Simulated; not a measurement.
**Geometry relaxation, with input and output: SiH$_{5}$SClO (part 1 of 2)**

The run: geometry relaxation of SiH$_{5}$SClO. Method and program: RKS PBE0/def2-SVP.

The input holds or restrains some coordinates. It belongs to a series of runs on one base structure; here: pulled along the bonds that form and break, towards end A. Figures and captions count atoms from 1; the log counts them from 0 in places.

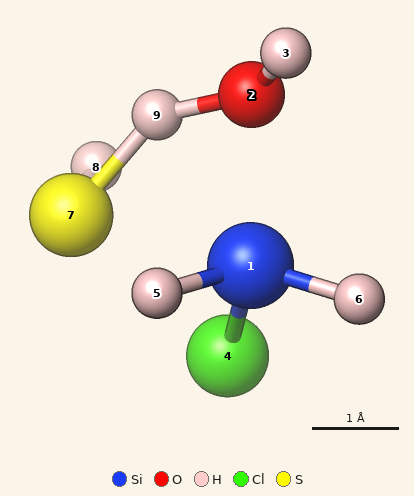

*The input geometry (ball-and-stick view, seen at a tilt; atoms are numbered from 1 in the order of the input).*

**Input**
```yaml
crystal:
  periodic: [false, false, false]
  atoms:
    - { symbol: Si, position_ang: [0.0, 0.0, 0.0] }
    - { symbol: O, position_ang: [0.0, 0.0, 2.03] }
    - { symbol: H, position_ang: [-0.9095, -0.2814, 2.3671] }
    - { symbol: Cl, position_ang: [2.0086, 0.0, -0.7093] }
    - { symbol: H, position_ang: [-0.6877, 1.1914, -0.4862] }
    - { symbol: H, position_ang: [-0.6877, -1.1914, -0.4862] }
    - { symbol: S, position_ang: [1.2901, 1.9456, 0.7757] }
    - { symbol: H, position_ang: [2.367, 1.5107, 1.5575] }
    - { symbol: H, position_ang: [0.6763, 1.0199, 1.8816] }
basis:
  gaussian: { orbitals: def2-SVP }
hamiltonian:
  xc: pbe0
relax:
  f_tol: 0.15
  max_steps: 25
  restrain:
    - { distance: [0, 6], at: 3.36, k: 30.0 }
    - { distance: [8, 1], at: 2.21, k: 30.0 }
    - { distance: [0, 1], at: 1.68, k: 30.0 }
    - { distance: [8, 6], at: 1.4, k: 30.0 }
output:
  orbitals: {}
```

Hardware: 2 threads of Arm Neoverse V2, 24 GiB of memory available, shared host.

Launched with:
```bash
dft run input.yaml --threads 2 --pin off --max-ram 3072MiB --backend cpu --events-out ev --progress --plain --runs-dir out
```

**What the program printed**
```
The last accepted step is kept in [file] (removed where the run ends without a failure and the disk answers)
Engine: dft, aarch64-unknown-linux-gnu
Functional definition: PBE0
  parameter a = 0.25
  parameter kappa = 0.804
  parameter beta = 0.06672455060314922
  exchange = (1 - a)*pbe_x(kappa = kappa, mu = beta*pi^2/3) + a*exact_x
  correlation = pbe_c(beta = beta)
937 factors; integrals over basis functions are off by at most 3.2e-4 eV
mean field evaluation 1: about -33334.6022 eV, gradient 4.1e1 eV
mean field evaluation 2: about -33328.2203 eV, gradient 7.1e1 eV
mean field evaluation 4: about -33337.7657 eV, gradient 2.6e0 eV
mean field evaluation 8: about -33337.7849 eV, gradient 1.5e-1 eV
mean field evaluation 16: about -33337.7850 eV, gradient 1.7e-5 eV
mean field -33337.78497649 eV, -1225.1410007237 hartree, gradient 1.7e-5 eV, S^2 0.000000; 0 other end points of the search recorded, 0 dependent functions left out
the calculation of the forces begins
reference -33337.78499962 eV, -1225.1410015737 hartree; 30, 30 occupied and 63, 63 virtual orbitals, 937 factors
relax step   1: F+E_penalty+E_count = -33337.78497649 eV  Δ(F+E_penalty+E_count) = +0.000e0 eV  max|allowed force component| = 4.040e0 eV/Å  E_restraint = 28.73481797 eV  max|allowed force component, restraints' pulls added| = 2.850e1 eV/Å  Δτ_max = 0.0000 Å  (26 SCF iters, accepted)
  distance Si 0 - S 6 = 2.4600 Å
  distance H 8 - O 1 = 1.2327 Å
  distance Si 0 - O 1 = 2.0300 Å
  distance H 8 - S 6 = 1.5674 Å
these checks for a lower state are left out or cut short: starts, cluster_reference, orbital_swaps, neighbouring_geometries, increment
937 factors; integrals over basis functions are off by at most 4.1e-4 eV
mean field -33338.92269565 eV, -1225.1828111317 hartree, gradient 1.7e-5 eV, S^2 0.000000; 0 other end points of the search recorded, 0 dependent functions left out
[... from here on the field's lines of each further geometry are left out, up to the last ...]
relax step   2: F+E_penalty+E_count = -33338.92269565 eV  Δ(F+E_penalty+E_count) = -1.138e0 eV  max|allowed force component| = 3.367e0 eV/Å  E_restraint = 14.07528302 eV  max|allowed force component, restraints' pulls added| = 2.090e1 eV/Å  Δτ_max = 0.1949 Å  (31 SCF iters, accepted)
relax step   3: F+E_penalty+E_count = -33339.64141207 eV  Δ(F+E_penalty+E_count) = -7.187e-1 eV  max|allowed force component| = 4.151e0 eV/Å  E_restraint = 4.06016436 eV  max|allowed force component, restraints' pulls added| = 1.026e1 eV/Å  Δτ_max = 0.1947 Å  (30 SCF iters, accepted)
relax step   4: F+E_penalty+E_count = -33340.46118950 eV  Δ(F+E_penalty+E_count) = -8.198e-1 eV  max|allowed force component| = 2.848e0 eV/Å  E_restraint = 0.30821293 eV  max|allowed force component, restraints' pulls added| = 3.437e0 eV/Å  Δτ_max = 0.1949 Å  (27 SCF iters, accepted)
relax step   5: F+E_penalty+E_count = -33341.19563678 eV  Δ(F+E_penalty+E_count) = -7.344e-1 eV  max|allowed force component| = 9.147e-1 eV/Å  E_restraint = 0.00963352 eV  max|allowed force component, restraints' pulls added| = 9.135e-1 eV/Å  Δτ_max = 0.1987 Å  (27 SCF iters, accepted)
relax step   6: F+E_penalty+E_count = -33341.31758900 eV  Δ(F+E_penalty+E_count) = -1.220e-1 eV  max|allowed force component| = 6.443e-1 eV/Å  E_restraint = 0.01253014 eV  max|allowed force component, restraints' pulls added| = 6.911e-1 eV/Å  Δτ_max = 0.1995 Å  (27 SCF iters, accepted)
relax step   7: F+E_penalty+E_count = -33341.25416623 eV  Δ(F+E_penalty+E_count) = +6.342e-2 eV  max|allowed force component| = 1.666e0 eV/Å  E_restraint = 0.00864618 eV  max|allowed force component, restraints' pulls added| = 1.531e0 eV/Å  Δτ_max = 0.1993 Å  (26 SCF iters, rejected (line search))
relax step   8: F+E_penalty+E_count = -33341.35508671 eV  Δ(F+E_penalty+E_count) = -3.750e-2 eV  max|allowed force component| = 5.751e-1 eV/Å  E_restraint = 0.00795566 eV  max|allowed force component, restraints' pulls added| = 3.180e-1 eV/Å  Δτ_max = 0.0962 Å  (24 SCF iters, accepted)
relax step   9: F+E_penalty+E_count = -33341.37011915 eV  Δ(F+E_penalty+E_count) = -1.503e-2 eV  max|allowed force component| = 6.103e-1 eV/Å  E_restraint = 0.00701095 eV  max|allowed force component, restraints' pulls added| = 3.458e-1 eV/Å  Δτ_max = 0.1000 Å  (24 SCF iters, accepted)
relax step  10: F+E_penalty+E_count = -33341.39645824 eV  Δ(F+E_penalty+E_count) = -2.634e-2 eV  max|allowed force component| = 5.574e-1 eV/Å  E_restraint = 0.00977363 eV  max|allowed force component, restraints' pulls added| = 1.126e-1 eV/Å  Δτ_max = 0.1500 Å  (26 SCF iters, accepted)
relax step  11: F+E_penalty+E_count = -33341.35515978 eV  Δ(F+E_penalty+E_count) = +4.130e-2 eV  max|allowed force component| = 1.881e0 eV/Å  E_restraint = 0.01094086 eV  max|allowed force component, restraints' pulls added| = 1.881e0 eV/Å  Δτ_max = 0.1960 Å  (26 SCF iters, rejected (line search))
relax step  12: F+E_penalty+E_count = -33341.40978283 eV  Δ(F+E_penalty+E_count) = -1.332e-2 eV  max|allowed force component| = 5.492e-1 eV/Å  E_restraint = 0.01008905 eV  max|allowed force component, restraints' pulls added| = 5.788e-1 eV/Å  Δτ_max = 0.0960 Å  (26 SCF iters, accepted)
relax step  13: F+E_penalty+E_count = -33341.42997816 eV  Δ(F+E_penalty+E_count) = -2.020e-2 eV  max|allowed force component| = 5.421e-1 eV/Å  E_restraint = 0.00951990 eV  max|allowed force component, restraints' pulls added| = 3.181e-1 eV/Å  Δτ_max = 0.1000 Å  (27 SCF iters, accepted)
relax step  14: F+E_penalty+E_count = -33341.45115467 eV  Δ(F+E_penalty+E_count) = -2.118e-2 eV  max|allowed force component| = 5.601e-1 eV/Å  E_restraint = 0.00884819 eV  max|allowed force component, restraints' pulls added| = 2.775e-1 eV/Å  Δτ_max = 0.1500 Å  (26 SCF iters, accepted)
relax step  15: F+E_penalty+E_count = -33341.46242886 eV  Δ(F+E_penalty+E_count) = -1.127e-2 eV  max|allowed force component| = 4.821e-1 eV/Å  E_restraint = 0.01019863 eV  max|allowed force component, restraints' pulls added| = 2.530e-1 eV/Å  Δτ_max = 0.2000 Å  (27 SCF iters, accepted)
relax step  16: F+E_penalty+E_count = -33341.46833311 eV  Δ(F+E_penalty+E_count) = -5.904e-3 eV  max|allowed force component| = 4.866e-1 eV/Å  E_restraint = 0.01019085 eV  max|allowed force component, restraints' pulls added| = 1.833e-1 eV/Å  Δτ_max = 0.0316 Å  (23 SCF iters, accepted)
relax step  17: F+E_penalty+E_count = -33341.42858585 eV  Δ(F+E_penalty+E_count) = +3.975e-2 eV  max|allowed force component| = 9.634e-1 eV/Å  E_restraint = 0.00622452 eV  max|allowed force component, restraints' pulls added| = 9.331e-1 eV/Å  Δτ_max = 0.1934 Å  (27 SCF iters, rejected (line search))
the calculation of the forces begins
reference -33341.47843019 eV, -1225.2767326438 hartree; 30, 30 occupied and 63, 63 virtual orbitals, 937 factors
relax step  18: F+E_penalty+E_count = -33341.47840658 eV  Δ(F+E_penalty+E_count) = -1.007e-2 eV  max|allowed force component| = 5.476e-1 eV/Å  E_restraint = 0.00998179 eV  max|allowed force component, restraints' pulls added| = 8.215e-2 eV/Å  Δτ_max = 0.0967 Å  (24 SCF iters, accepted)
  distance Si 0 - S 6 = 3.3701 Å
  distance H 8 - O 1 = 2.2100 Å
  distance Si 0 - O 1 = 1.6733 Å
  distance H 8 - S 6 = 1.3773 Å
937 factors; integrals over basis functions are off by at most 5.1e-4 eV
mean field evaluation 128: about -33341.4782 eV, gradient 2.2e-2 eV
```

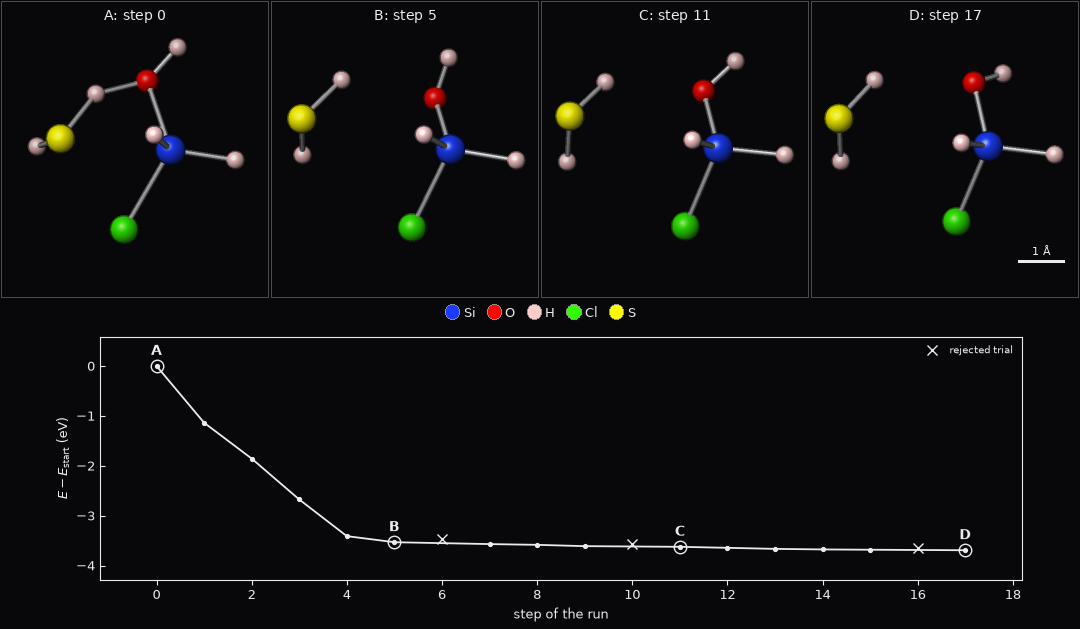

*Frames of the restrained relaxation (ball-and-stick view, seen at a tilt) above the curves, on which the letters mark them (the first geometry is step 0 here and step 1 in the log).*

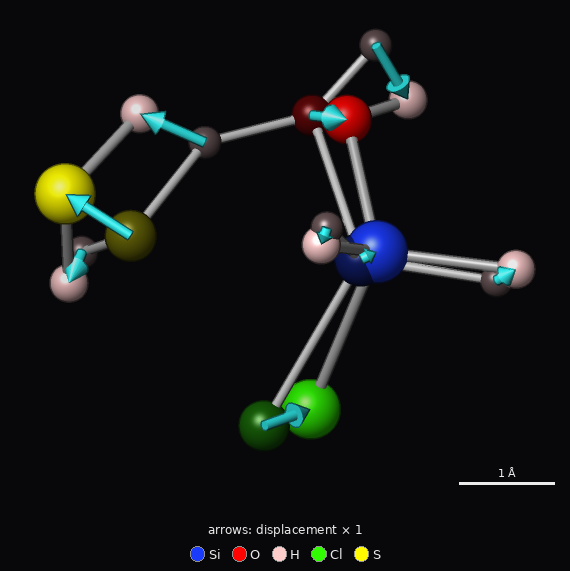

*Start (faint) and end (solid) with the displacements as teal arrows, at true length (ball-and-stick view, seen at a tilt). The two geometries are laid on each other by the best rigid fit.*

The atom that moves furthest after the best rigid fit is S7 (0.83 Å). Largest moves by element: S 0.83 Å, H 0.78 Å, Cl 0.67 Å, O 0.52 Å, Si 0.19 Å. Among the contacts that change: O2–H9 1.233 → 2.210 Å, Si1–O2 2.030 → 1.673 Å, S7–H9 1.567 → 1.377 Å, Si1–Cl4 2.130 → 2.073 Å. Among the angles that change: H8–S7–H9 74.0° → 92.1°, Si1–O2–H3 109.5° → 114.6°, Cl4–Si1–H6 109.5° → 104.8°. The energy falls by 3.693 eV in 17 geometry steps. The largest force component goes from 4 to 0.55 eV/Å. The line search rejected the trial steps at points 6, 10, 16 (counted from 0) and went back. (Atoms are counted from 1 in the order of the input.)

```
mean field -33341.47840658 eV, -1225.2767317761 hartree, gradient 6.1e-5 eV, S^2 0.000000; 1 other end points of the search recorded, 0 dependent functions left out
the calculation of the forces begins
reference -33341.47843019 eV, -1225.2767326438 hartree; 30, 30 occupied and 63, 63 virtual orbitals, 937 factors
Total energy: -33341.47843019 eV, -1225.2767326438 hartree
Atom 0 at    -0.150626    -0.111624     0.025577 Å, force    -0.171139    -0.180838     0.089209 eV/Å
Atom 1 at    -0.392718    -0.052940     1.680217 Å, force     0.024890     0.012292    -0.281098 eV/Å
Atom 2 at    -0.575547    -0.904854     2.087970 Å, force    -0.000302    -0.044532     0.038953 eV/Å
Atom 3 at     1.807023    -0.609865    -0.439676 Å, force     0.016386    -0.046679    -0.009933 eV/Å
Atom 4 at    -0.510972     1.177278    -0.591814 Å, force    -0.004221     0.016858     0.018171 eV/Å
Atom 5 at    -0.970465    -1.229253    -0.526911 Å, force     0.003986    -0.005260     0.026463 eV/Å
Atom 6 at     1.483149     2.539208     1.314655 Å, force    -0.142286    -0.199701     0.547579 eV/Å
Atom 7 at     2.520857     1.686034     1.177572 Å, force    -0.033577     0.034710     0.004558 eV/Å
Atom 8 at     0.846398     1.700815     2.202611 Å, force     0.306263     0.413150    -0.433901 eV/Å
Dipole moment:    -0.248474    -0.401861     0.196742 e Å
```
